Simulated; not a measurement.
A series of calculations on C₃H₅Al

Part 1: Relaxation

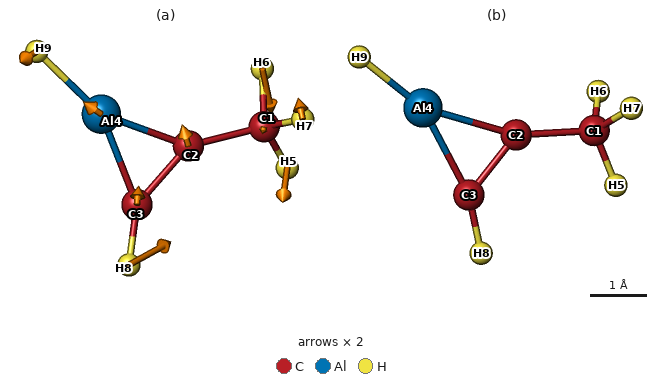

The structure of C3H5Al before (left) and after (right) a relaxation, at one scale. The orange arrows give the displacements, 2 times their true length.

A ball-and-stick model, seen at a tilt.

The run was meant to prepare an end point of a later path (torsion) calculation, from a guessed geometry; whether the relaxed structure still is that end point isn't judged here.

Level of theory: RKS PBE0-D4/def2-SVP. (no spin polarisation; force threshold 0.015 eV/Å; at most 40 steps)

Question: What changed between the two?

Answer: The energy falls by 0.872 eV in 9 accepted moves (12 points after the start). The largest force component goes from 4 to 0.011 eV/Å. The line search rejected the trial steps at points 4, 7, 10 of the run, counted from 0. The atom that moves furthest after the best rigid fit is H8 (0.62 Å). Largest moves by element: H 0.62 Å, Al 0.23 Å, C 0.22 Å. Near-neighbour distances that change, for instance: Al4–H9 1.668 → 1.574 Å, C1–H6 1.185 → 1.102 Å, C2–Al4 1.790 → 1.873 Å, C3–Al4 1.787 → 1.858 Å. Among the angles between lasting bonds that change: C2–C3–H8 146.3° → 126.8°, Al4–C3–H8 145.8° → 164.2°, C1–C2–C3 146.0° → 130.5°. Among other motions, torsion angles change about C1–C2 by about 25°.

Part 2: Relaxation

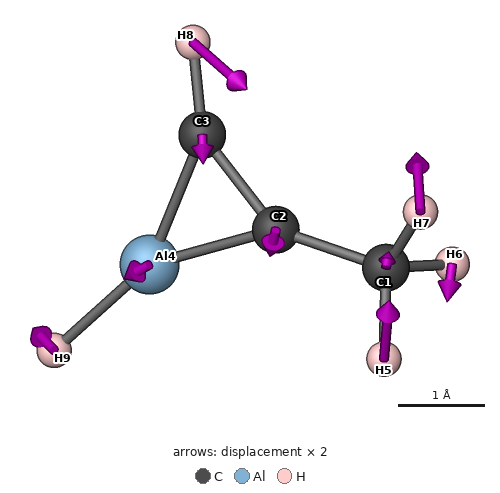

A relaxation of C3H5Al. The starting structure is drawn; purple arrows show the displacements, 2 times their true length. The two geometries are superimposed by the best rigid fit.

A ball-and-stick model, seen at a tilt.

The run was meant to prepare an end point of a later path (torsion) calculation, from a guessed geometry; whether the relaxed structure still is that end point isn't judged here.

Theory: RKS PBE0-D4/def2-SVP.

Input file:
```yaml
crystal:
  periodic: [false, false, false]
  atoms:
    - { symbol: C, position_ang: [0.247, 0.9255, -1.0541] }
    - { symbol: C, position_ang: [0.0066, -0.1027, -0.0484] }
    - { symbol: C, position_ang: [0.24419, -0.52226, 1.29441] }
    - { symbol: Al, position_ang: [-0.91319, -1.5659, 0.41938] }
    - { symbol: H, position_ang: [0.1755, 0.5166, -2.0988] }
    - { symbol: H, position_ang: [-0.6148, 1.7352, -0.9736] }
    - { symbol: H, position_ang: [1.2046, 1.4681, -0.9002] }
    - { symbol: H, position_ang: [0.67182, -0.26176, 2.26777] }
    - { symbol: H, position_ang: [-1.87248, -2.90694, 0.16912] }
basis:
  gaussian: { orbitals: def2-SVP }
hamiltonian:
  xc: pbe0
  dispersion: d4
relax:
  f_tol: 0.015
  max_steps: 40
```

Run as
```bash
dft run input.yaml --threads 1 --pin off --max-ram 2048MiB --backend cpu --events-out ev --progress --plain --runs-dir out
```

Q: Which element moves most?

A: Hydrogen: up to 0.62 Å, against 0.23 Å for aluminium.

Q: What did the optimiser do to the structure, and how much energy did it gain?

A: The atom that moves furthest after the best rigid fit is H8 (0.62 Å). Largest moves by element: H 0.62 Å, Al 0.23 Å, C 0.22 Å. Among the contacts that change: Al4–H9 1.668 → 1.574 Å, C1–H6 1.185 → 1.102 Å, C2–Al4 1.790 → 1.873 Å, C3–Al4 1.787 → 1.857 Å. Among the angles between lasting bonds that change: C2–C3–H8 146.3° → 126.8°, Al4–C3–H8 145.8° → 164.2°, C1–C2–C3 146.0° → 130.5°. Among other motions, torsion angles change about C1–C2 by about 25°. The energy falls by 80.7 kJ/mol in 9 accepted moves (10 points after the start). Largest force component: 3.7 eV/Å at the start, 0.0061 eV/Å at the end. The line search rejected the trial step at point 4 of the run, counted from 0.

Part 3: Path

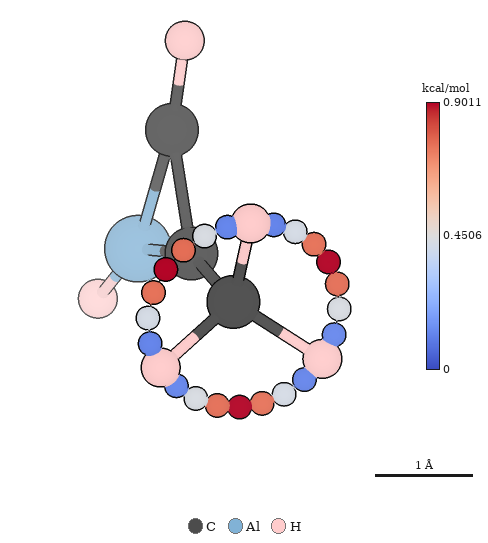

A nudged-elastic-band calculation for C$_{3}$H$_{5}$Al. Images are numbered from 0 (start) to 8 (end). The start is drawn whole; smaller spheres mark the moving atoms (H) in the later images, joined by lines and coloured by the energy of the image relative to the start. Style: ball-and-stick. Shown from a free direction.

All numbers below come from RKS PBE0-D4/def2-SVP. Run with 7 movable images; climbing image; force threshold 0.05 eV/Å; iteration limit 60; starting path through a guess of the saddle point.

**Describe the path and its energy.**

The motion is a rotation about the C–C bond by about 120°. No bond forms or breaks between the ends. Bond angles that change up to the highest image, for instance: C–C–H 110.6° → 112.8°. The two ends have the same energy, and the highest point, image 4, lies 0.90 kcal/mol above the start. The band is converged. At the top, the vibrational analysis gives one imaginary mode (135i cm⁻¹), as a transition state must have.

The run took 3.9 min on 1 thread of Intel(R) Xeon(R) Platinum 8259CL CPU @ 2.50GHz (Skylake/Cascade Lake), on a shared host, peak memory 0.17 GiB.
